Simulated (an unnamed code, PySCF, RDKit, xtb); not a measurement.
# Which structure has the formula AlSiH4ClOF+?, part 2 of 3

Given the formula AlSiH4ClOF+ (charge +1) and nothing else, which arrangement of the atoms is the most stable in the gas at 298.15 K, and what are its properties?

xtb, the unnamed code and PySCF; isolated molecules. Earlier steps stand in the parts before.

## 7. The relaxed candidates

| label | spin | r2SCAN-D4/def2-SVP (kcal/mol) | B3LYP/6-31G*, relaxed (kcal/mol) | time |
| --- | --- | --- | --- | --- |
| c087a | singlet | 0.0 | 0.0 | 2.3 min |
| c009a | singlet | 1.2 | 0.5 | 3.1 min |
| c087b | singlet | 7.8 | 2.1 | 2.5 min |
| c889c | singlet | 11.6 | 6.2 | 5 min |
| c011b | singlet | 11.9 | 10.5 | 2 min |
| c554a | singlet | 16.4 | 12.4 | 2.4 min |

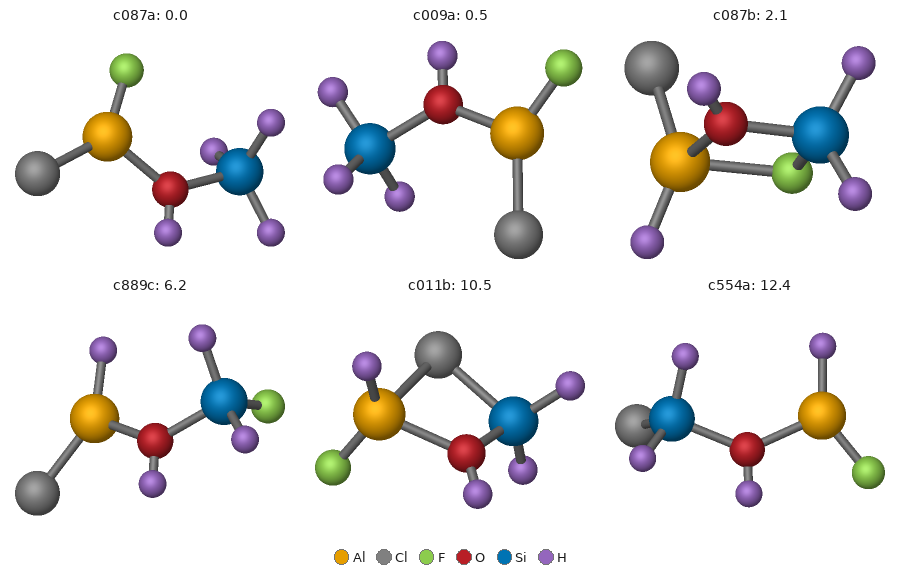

The relaxed structures, with energies at B3LYP/6-31G* in kcal/mol.

## 8. Vibrations and thermal terms

The lowest few in one piece go on as finalists (c011b, c554a drop out). Harmonic vibrations at B3LYP/6-31G* test each finalist and give the zero-point energy and the thermal terms. The first, c087a:

Input file input.yaml:

```yaml
crystal:
  periodic: [false, false, false]
  atoms:
    - {symbol: Al, position_ang: [-0.437662, 1.369468, -1.208320]}
    - {symbol: Cl, position_ang: [-0.579426, 3.400569, -1.300548]}
    - {symbol: F, position_ang: [-0.546152, 0.079965, -2.198337]}
    - {symbol: O, position_ang: [-0.083207, 0.659156, 0.436270]}
    - {symbol: Si, position_ang: [0.105903, -1.115835, 0.868113]}
    - {symbol: H, position_ang: [-1.193416, -1.697976, 0.502347]}
    - {symbol: H, position_ang: [0.022578, 1.271297, 1.190994]}
    - {symbol: H, position_ang: [0.371312, -1.015543, 2.312506]}
    - {symbol: H, position_ang: [1.243334, -1.550044, 0.044324]}
basis:
  gaussian: {orbitals: 6-31G_st_-spherical.json}
total_charge: 1
hamiltonian: {xc: {name: B3LYP}}
scf: {lower_state_search: "off"}
phonons: {}
```

The basis set 6-31G* is read from a file made from the Basis Set Exchange's data (not shown).

Run with:

```sh
$ dft run input.yaml --threads 1 --pin off --max-ram 2610MiB --events-out events.jsonl --progress --plain --runs-dir runs
```

The program printed (excerpt; [...] marks lines left out):

```text
Warning: RAYON_NUM_THREADS=1 ignored (pool sized by the plan → 1); use --threads N
Functional definition: B3LYP
  name "B3LYP"
[...]
941 factors; integrals over basis functions are off by at most 7.2e-4 eV
[...]
mean field -31824.08654029 eV, -1169.5136092151 hartree, gradient 2.4e-6 eV, S^2 0.000000; 0 other end points of the search recorded, 0 dependent functions left out
[...]
Atom 7 at     0.371312    -1.015543     2.312506 Å, force     0.000094    -0.000009     0.000142 eV/Å
Atom 8 at     1.243334    -1.550044     0.044324 Å, force     0.000090     0.000008    -0.000128 eV/Å
Dipole moment:     0.201205    -0.427612     0.925108 e Å
Vibrations: 66.48 76.13 91.11 153.44 218.19 247.94 420.47 478.87 584.41 663.02 676.99 711.98 940.57 943.78 948.85 965.33 1161.38 2331.07 2374.11 2380.43 3683.60 cm⁻¹, zero-point energy 1.247168 eV
Checks for a lower state left out: stability, starts, cluster_reference, orbital_swaps, neighbouring_geometries, increment
```

Run time: 6.5 min. Hardware: 1 thread of Intel Xeon at 2.50GHz (Skylake/Cascade Lake), shared host.

## 9. Thermal terms of the finalists

At 298.15 K and 1 atm, ideal gas, rigid rotor and harmonic oscillator:

| label | SMILES | spin | point group | lowest mode (cm⁻¹) | zero-point (kcal/mol) | G − E (kcal/mol) |
| --- | --- | --- | --- | --- | --- | --- |
| c087a | [F][Al]([Cl])[OH+][SiH3] | singlet | Cs | 66 | 28.8 | 7.4 |
| c009a | [F][Al]([Cl])[OH+][SiH3] | singlet | Cs | 44 | 28.7 | 6.9 |
| c087b | [Cl][AlH]1[OH][SiH2][F]1 ‡ | singlet | C1 | 75 | 28.2 | 7.5 |
| c889c | F[SiH2][OH+][AlH][Cl] | singlet | C1 | 31 | 28.5 | 6.3 |

Chiral structures get −RT ln 2 for their mirror image.

‡ marks the bonded skeleton alone, with all bonds drawn single: no Lewis structure was assigned that passes a check against the bond lengths.

## 10. Last filter: a higher level

Each finalist gets a single point at CCSD(T)/def2-SVP + MP2/def2-TZVPP - MP2/def2-SVP.

c087a, CCSD(T)/def2-SVP:

input.yaml: that of step 8 with these lines changed.

```diff
@@ -13,6 +13,10 @@
 basis:
-  gaussian: {orbitals: 6-31G_st_-spherical.json}
+  gaussian:
+    orbitals: def2-SVP
 total_charge: 1
-hamiltonian: {xc: {name: B3LYP}}
-scf: {lower_state_search: "off"}
-phonons: {}
+magnetization:
+  spin_polarized: false
+  initial_magnetization: 0
+correlation:
+  method: ccsd_t
+  frozen_orbitals: {F: 1, Si: 5, H: 0, O: 1, Cl: 5, Al: 5}
```

Run with:

```sh
$ dft run input.yaml --threads 1 --pin off --max-ram 2610MiB --events-out events.jsonl --progress --plain --runs-dir runs
```

The program printed (excerpt; [...] marks lines left out):

```text
Warning: RAYON_NUM_THREADS=1 ignored (pool sized by the plan → 1); use --threads N
Functional definition: HF
  name "HF"
[...]
941 factors; integrals over basis functions are off by at most 1.1e-3 eV
[...]
mean field -31742.11407551 eV, -1166.5011766973 hartree, gradient 1.6e-6 eV, S^2 0.000000; 0 other end points of the search recorded, 0 dependent functions left out
17 core orbitals not correlated: weight in the atoms' cores, before any rotation towards them, 1.000 or more for the frozen orbitals, at most 0.000 for the correlated occupied ones
reference -31742.11407551 eV, -1166.5011766973 hartree; 15, 15 occupied and 70, 70 virtual orbitals, 941 factors
second order -17.88882614 eV of doubles, -0.00000000 eV of singles
cycle   1  -18.49109622 eV  change   -6.0e-1 eV  update   9.7e-2
[...]
cycle   9  -19.02437057 eV  change   -3.7e-6 eV  update   1.0e-5
perturbative correction -0.35024616 eV, -0.0128713091 hartree
Total energy: -31761.48869224 eV, -1167.2131807295 hartree
```

Wall time 23 s (1 thread of Intel Xeon at 2.50GHz (Skylake/Cascade Lake), shared host).

## 11. c087a at MP2/def2-TZVPP

Input file input.yaml:

```yaml
crystal:
  periodic: [false, false, false]
  atoms:
    - symbol: Al
      position_ang: [-0.437662, 1.369468, -1.208320]
    - symbol: Cl
      position_ang: [-0.579426, 3.400569, -1.300548]
    - symbol: F
      position_ang: [-0.546152, 0.079965, -2.198337]
    - symbol: O
      position_ang: [-0.083207, 0.659156, 0.436270]
    - symbol: Si
      position_ang: [0.105903, -1.115835, 0.868113]
    - symbol: H
      position_ang: [-1.193416, -1.697976, 0.502347]
    - symbol: H
      position_ang: [0.022578, 1.271297, 1.190994]
    - symbol: H
      position_ang: [0.371312, -1.015543, 2.312506]
    - symbol: H
      position_ang: [1.243334, -1.550044, 0.044324]
basis:
  gaussian:
    orbitals: def2-TZVPP
total_charge: 1
correlation:
  method: mp2
  frozen_orbitals: {F: 1, Si: 5, H: 0, O: 1, Cl: 5, Al: 5}
```

Run with:

```sh
$ dft run input.yaml --threads 1 --pin off --max-ram 2610MiB --events-out events.jsonl --progress --plain --runs-dir runs
```

The program printed (excerpt; [...] marks lines left out):

```text
Warning: RAYON_NUM_THREADS=1 ignored (pool sized by the plan → 1); use --threads N
Functional definition: HF
  name "HF"
[...]
1458 factors; integrals over basis functions are off by at most 1.2e-3 eV
[...]
mean field -31757.72279192 eV, -1167.0747864454 hartree, gradient 1.6e-6 eV, S^2 0.000000; 0 other end points of the search recorded, 0 dependent functions left out
17 core orbitals not correlated: weight in the atoms' cores, before any rotation towards them, 1.000 or more for the frozen orbitals, at most 0.000 for the correlated occupied ones
reference -31757.72279192 eV, -1167.0747864454 hartree; 15, 15 occupied and 212, 212 virtual orbitals, 1458 factors
second order -23.49799644 eV of doubles, -0.00000000 eV of singles
Total energy: -31781.22078836 eV, -1167.9383218872 hartree
```

It took 25 s on 1 thread of Intel Xeon at 2.50GHz (Skylake/Cascade Lake), shared host; peak memory 0.54 GiB.

## 12. c009a at CCSD(T)/def2-SVP

Input file input.yaml:

```yaml
crystal:
  periodic: [false, false, false]
  atoms:
    - symbol: Al
      position_ang: [0.568024, -2.263924, -0.900484]
    - symbol: Cl
      position_ang: [1.837591, -3.635857, -0.083539]
    - symbol: F
      position_ang: [-0.087448, -1.924951, -2.350084]
    - symbol: O
      position_ang: [-0.050586, -1.026543, 0.295698]
    - symbol: Si
      position_ang: [0.244807, -0.774010, 2.086071]
    - symbol: H
      position_ang: [-0.660242, -0.366780, -0.094400]
    - symbol: H
      position_ang: [-0.592080, 0.410536, 2.334508]
    - symbol: H
      position_ang: [-0.232098, -2.025145, 2.693558]
    - symbol: H
      position_ang: [1.696175, -0.553463, 2.168417]
basis:
  gaussian:
    orbitals: def2-SVP
total_charge: 1
correlation:
  method: ccsd_t
  frozen_orbitals: {F: 1, Si: 5, H: 0, O: 1, Cl: 5, Al: 5}
```

Run with:

```sh
$ dft run input.yaml --threads 1 --pin off --max-ram 2610MiB --events-out events.jsonl --progress --plain --runs-dir runs
```

The program printed (excerpt; [...] marks lines left out):

```text
Warning: RAYON_NUM_THREADS=1 ignored (pool sized by the plan → 1); use --threads N
Functional definition: HF
  name "HF"
[...]
942 factors; integrals over basis functions are off by at most 1.1e-3 eV
[...]
mean field -31742.08547248 eV, -1166.5001255555 hartree, gradient 1.6e-6 eV, S^2 0.000000; 0 other end points of the search recorded, 0 dependent functions left out
17 core orbitals not correlated: weight in the atoms' cores, before any rotation towards them, 1.000 or more for the frozen orbitals, at most 0.000 for the correlated occupied ones
reference -31742.08547248 eV, -1166.5001255555 hartree; 15, 15 occupied and 70, 70 virtual orbitals, 942 factors
second order -17.89696707 eV of doubles, -0.00000000 eV of singles
cycle   1  -18.49499054 eV  change   -6.0e-1 eV  update   9.7e-2
[...]
cycle   9  -19.02864859 eV  change   -2.9e-6 eV  update   1.1e-5
perturbative correction -0.35053632 eV, -0.0128819722 hartree
Total energy: -31761.46465740 eV, -1167.2122974654 hartree
```

Wall time 27 s (1 thread of Intel Xeon at 2.50GHz (Skylake/Cascade Lake), shared host).

## 13. The ranking

Energies in kcal/mol from c009a; G adds the thermal terms to the CCSD(T)/def2-SVP + MP2/def2-TZVPP - MP2/def2-SVP energy. The columns left of the relaxed level are at the tight-binding geometries.

| label | SMILES | spin | GFN2-xTB | HF/STO-3G | r2SCAN-D4/def2-SVP | B3LYP/6-31G* | HF/def2-SVP | MP2/def2-SVP | CCSD(T)/def2-SVP + MP2/def2-TZVPP - MP2/def2-SVP | G | share at equilibrium | T1 |
| --- | --- | --- | --- | --- | --- | --- | --- | --- | --- | --- | --- | --- |
| c009a | [F][Al]([Cl])[OH+][SiH3] | singlet | 0.0 | 0.0 | 0.0 | 0.0 | 0.0 | 0.0 | 0.0 | 0.0 | 54.5 % | 0.012 |
| c087a | [F][Al]([Cl])[OH+][SiH3] | singlet | -0.3 | 2.1 | -1.2 | -0.5 | -0.7 | -0.5 | -0.3 | 0.1 | 45.5 % | 0.012 |
| c087b | [Cl][AlH]1[OH][SiH2][F]1 ‡ | singlet | 3.4 | 5.5 | 6.7 | 1.6 | 3.3 | 4.6 | 4.5 | 5.1 | < 0.1 % | 0.011 |
| c889c | F[SiH2][OH+][AlH][Cl] | singlet | 4.1 | 14.1 | 10.5 | 5.7 | 7.5 | 9.3 | 6.0 | 5.4 | < 0.1 % | 0.012 |

‡ marks the bonded skeleton alone, with all bonds drawn single: no Lewis structure was assigned that passes a check against the bond lengths.

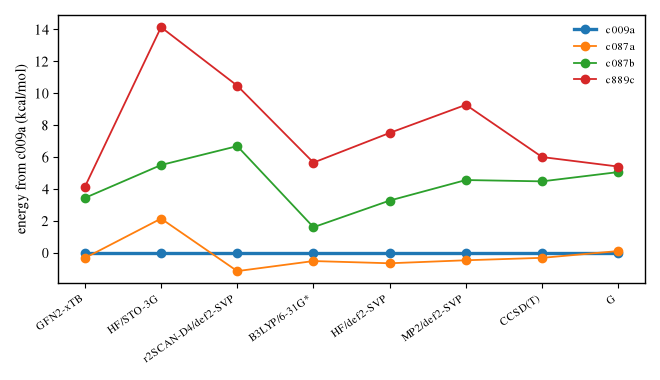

The finalists at each level, measured from c009a.

Lowest found: c009a, `[F][Al]([Cl])[OH+][SiH3]`, a singlet of point group Cs. Bond lengths: Al1–Cl2 2.040 Å, Al1–F3 1.627 Å, Al1–O4 1.829 Å, O4–Si5 1.832 Å, O4–H6 0.979 Å, Si5–H7 1.471 Å, Si5–H8 1.470 Å, Si5–H9 1.470 Å. Some angles: Cl2–Al1–F3 138.4°, Cl2–Al1–O4 113.8°, F3–Al1–O4 107.8°, Al1–O4–Si5 132.7°, Al1–O4–H6 113.9°, Si5–O4–H6 113.4°, O4–Si5–H7 100.6°, O4–Si5–H8 103.5°, O4–Si5–H9 103.6°, H7–Si5–H8 115.5°.

```xyz
9

Al    0.5680   -2.2639   -0.9005
Cl    1.8376   -3.6359   -0.0835
F    -0.0874   -1.9250   -2.3501
O    -0.0506   -1.0265    0.2957
Si    0.2448   -0.7740    2.0861
H    -0.6602   -0.3668   -0.0944
H    -0.5921    0.4105    2.3345
H    -0.2321   -2.0251    2.6936
H     1.6962   -0.5535    2.1684
```

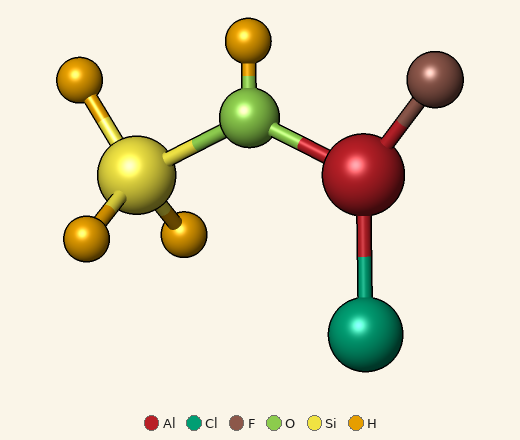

The lowest structure found, seen from a chosen angle (aluminium red, chlorine teal, fluorine brown, oxygen green, silicon yellow, hydrogen amber).

## 14. Density, orbitals and dipole (PBE0/def2-TZVPD)

Input file input.yaml:

```yaml
crystal:
  periodic: [false, false, false]
  atoms:
    - {symbol: Al, position_ang: [0.568024, -2.263924, -0.900484]}
    - {symbol: Cl, position_ang: [1.837591, -3.635857, -0.083539]}
    - {symbol: F, position_ang: [-0.087448, -1.924951, -2.350084]}
    - {symbol: O, position_ang: [-0.050586, -1.026543, 0.295698]}
    - {symbol: Si, position_ang: [0.244807, -0.774010, 2.086071]}
    - {symbol: H, position_ang: [-0.660242, -0.366780, -0.094400]}
    - {symbol: H, position_ang: [-0.592080, 0.410536, 2.334508]}
    - {symbol: H, position_ang: [-0.232098, -2.025145, 2.693558]}
    - {symbol: H, position_ang: [1.696175, -0.553463, 2.168417]}
basis:
  gaussian: {orbitals: def2-TZVPD}
hamiltonian: {xc: {name: PBE0}}
total_charge: 1
output: {forces: true, orbitals: {seedname: orbitals}}
```

Run with:

```sh
$ dft run input.yaml --threads 1 --pin off --max-ram 2610MiB --events-out events.jsonl --progress --plain --runs-dir runs
```

The program printed (excerpt; [...] marks lines left out):

```text
Warning: RAYON_NUM_THREADS=1 ignored (pool sized by the plan → 1); use --threads N
Functional definition: PBE0
  name "PBE0"
[...]
1483 factors; their error is unknown
[...]
mean field -31812.22338384 eV, -1169.0776462565 hartree, gradient 4.5e-5 eV, S^2 0.000000; 0 other end points of the search recorded, 0 dependent functions left out
[...]
reference -31812.22343234 eV, -1169.0776480390 hartree; 32, 32 occupied and 216, 216 virtual orbitals, 1483 factors
[...]
Atom 4 at     0.244807    -0.774010     2.086071 Å, force    -0.090295    -0.047215    -0.455605 eV/Å
Atom 5 at    -0.660242    -0.366780    -0.094400 Å, force     0.281002    -0.294891     0.207104 eV/Å
Atom 6 at    -0.592080     0.410536     2.334508 Å, force    -0.006694     0.007462    -0.007605 eV/Å
Atom 7 at    -0.232098    -2.025145     2.693558 Å, force    -0.003348    -0.023040    -0.020434 eV/Å
Atom 8 at     1.696175    -0.553463     2.168417 Å, force     0.014565    -0.008170    -0.026240 eV/Å
Dipole moment:    -0.368587     0.713439     0.640611 e Å
```

Run time: 31 s. Hardware: 1 thread of Intel Xeon at 2.50GHz (Skylake/Cascade Lake), shared host; peak memory 0.77 GiB.

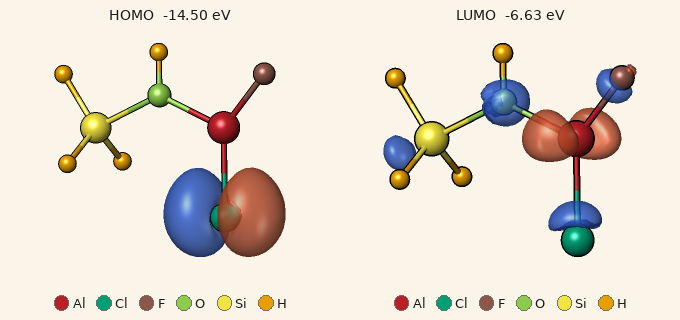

Frontier orbitals of this run, surfaces at ±0.2 Å^-3/2.

## 15. Frequencies after a tight-binding relaxation (GFN2-xTB)

Input file start.xyz:

```xyz
9
c009a
Al     0.568024    -2.263924    -0.900484
Cl     1.837591    -3.635857    -0.083539
F     -0.087448    -1.924951    -2.350084
O     -0.050586    -1.026543     0.295698
Si     0.244807    -0.774010     2.086071
H     -0.660242    -0.366780    -0.094400
H     -0.592080     0.410536     2.334508
H     -0.232098    -2.025145     2.693558
H      1.696175    -0.553463     2.168417
```

Run with:

```sh
$ xtb start.xyz --gfn 2 --ohess tight --chrg 1
```

The program printed (excerpt; [...] marks lines left out):

```text
[...]
         ::                     SUMMARY                     ::
         :::::::::::::::::::::::::::::::::::::::::::::::::::::
         :: total energy             -17.991659827455 Eh    ::
         :: gradient norm              0.000563602201 Eh/a0 ::
         :: HOMO-LUMO gap              4.134996599926 eV    ::
         ::.................................................::
         :: SCC energy               -18.074639785181 Eh    ::
         :: -> isotropic ES            0.166005406463 Eh    ::
         :: -> anisotropic ES         -0.005012760326 Eh    ::
         :: -> anisotropic XC         -0.017523470372 Eh    ::
         :: -> dispersion             -0.004885993843 Eh    ::
         :: repulsion energy           0.082979957726 Eh    ::
         :: add. restraining           0.000000000000 Eh    ::
         :: total charge               1.000000000000 e     ::
         :::::::::::::::::::::::::::::::::::::::::::::::::::::
[...]
          | TOTAL ENERGY              -17.991659827469 Eh   |
          | TOTAL ENTHALPY            -17.941285254588 Eh   |
          | TOTAL FREE ENERGY         -17.983280112824 Eh   |
          | GRADIENT NORM               0.000563143988 Eh/α |
[...]
```

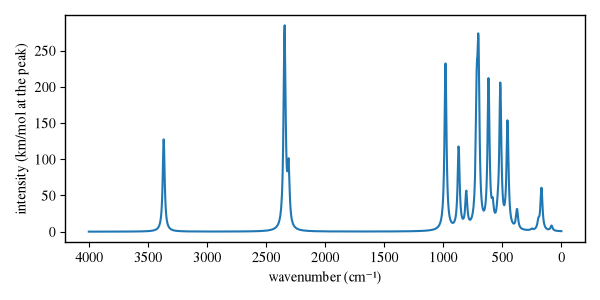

Harmonic infrared spectrum, unscaled, lines broadened by 10 cm⁻¹.

(Part 2 of 3 ends here.)
